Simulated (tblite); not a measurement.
## CH₆Si: frequency calculation

System: CH₆Si (methylsilane), SMILES C[SiH3].
Method: GFN2-xTB harmonic vibrations, gas phase (tblite 0.8.0).

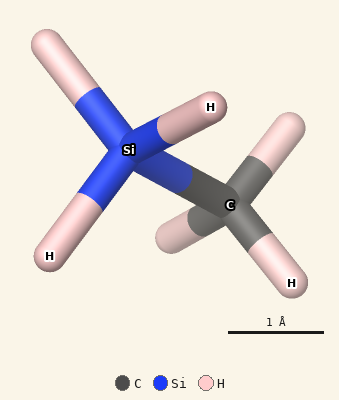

The structure as given in the input (stick view, seen at a tilt). Bond lengths as drawn: C–H 1.09 Å, C–Si 1.90 Å and H–Si 1.46 Å.

Summary

```csv
quantity,value
outcome,converged
total energy,−188.2927 eV
zero-point energy,37.4700 kcal/mol
hardware,"1 CPU thread, shared host"
peak memory,0.19 GiB
```

Input
```
{"job": {"kind": "ir", "xc": "GFN2-xTB", "basis": "xTB"}, "charge": 0, "multiplicity": 1}
C     -0.973464    -0.115745     0.014264
Si     0.907764     0.111030    -0.024718
H     -1.439459     0.567315     0.719356
H     -1.243531    -1.126014     0.309656
H     -1.412308     0.070328    -0.962333
H      1.225971     1.481361    -0.432417
H      1.493590    -0.830629    -0.981830
H      1.459552    -0.138821     1.308893
```

The first line tells a small driver script what to run in tblite; the rest is the geometry in Å.

Command:
```bash
OMP_NUM_THREADS=1 python <driver script> task.json out
```

The program's output
```
mode    cm-1     km/mol
  1     163.1      0.00
  2     510.3     40.92
  3     511.0     40.97
  4     748.1      1.04
  5     787.6    100.11
  6     789.2     98.38
  7     799.6    448.56
  8     836.1    167.84
  9     836.8    166.26
 10    1373.7      7.54
 11    1491.2      0.04
 12    1491.9      0.04
 13    2252.9    444.84
 14    2254.0    450.71
 15    2260.9     84.14
 16    3033.3     40.73
 17    3033.7     40.56
 18    3037.7      2.26
ZPE 156.776  H(298)-E 170.752  G(298)-E 93.759 kJ/mol  S 258.24 J/(mol K)
```

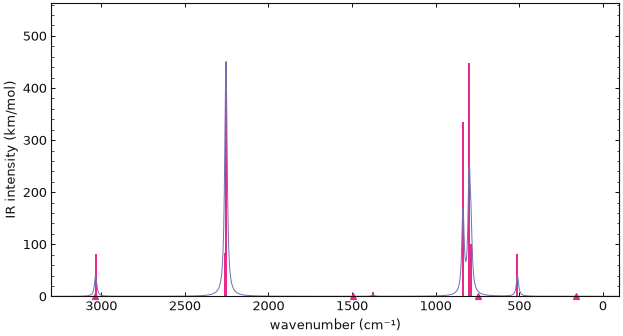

Harmonic infrared spectrum, unscaled: sticks (degenerate modes added up, dark ones marked on the axis) with a Lorentzian envelope of 16 cm⁻¹ full width, scaled to the tallest stick. 18 modes from 163 to 3038 cm⁻¹, none imaginary. The strongest line is at 2254 cm⁻¹ (451 km/mol).

Run time: the GFN2-xTB harmonic vibrations run behind this (8 atoms in its input) needed 0.13 s of wall time on one thread of Intel Xeon at 2.8 GHz. The machine was shared, so the time is rough.
